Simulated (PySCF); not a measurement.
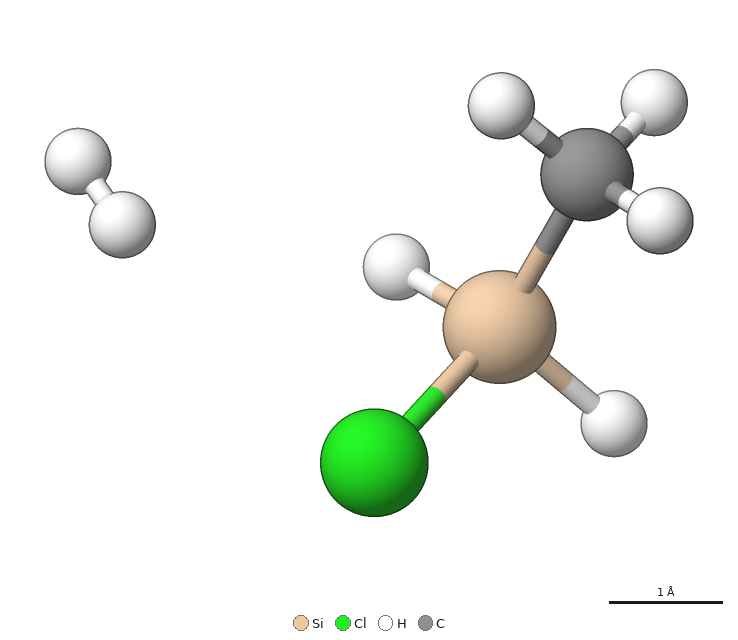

The picture comes from a calculation with PySCF.

A ball-and-stick model of a molecule.

Question: What is the molecular formula?

Answer: CH₇ClSi, 10 atoms: 1 carbon, 7 hydrogen, 1 chlorine and 1 silicon. Judged by distances it falls into 2 fragments: CH5ClSi, H2.

Question: What is the point group of this geometry?

Answer: C1.

Question: How many atoms are distinct by symmetry?

Answer: 10: 1 Si, 1 Cl, 1 H, 1 H, 1 C, 1 H, 1 H, 1 H, 1 H, 1 H.

Question: Count the bonded pairs by element.

Answer: 3 C–H, 2 Si–H, 1 Cl–Si, 1 C–Si, 1 H–H. Sticks follow a distance rule.

Time and hardware: a run of the PBE0-D4/def2-TZVP calculation behind this (10 atoms in its input) took 4.7 min of wall time on 4 threads of Arm Neoverse V2. The host was shared with other jobs, which can slow a run.
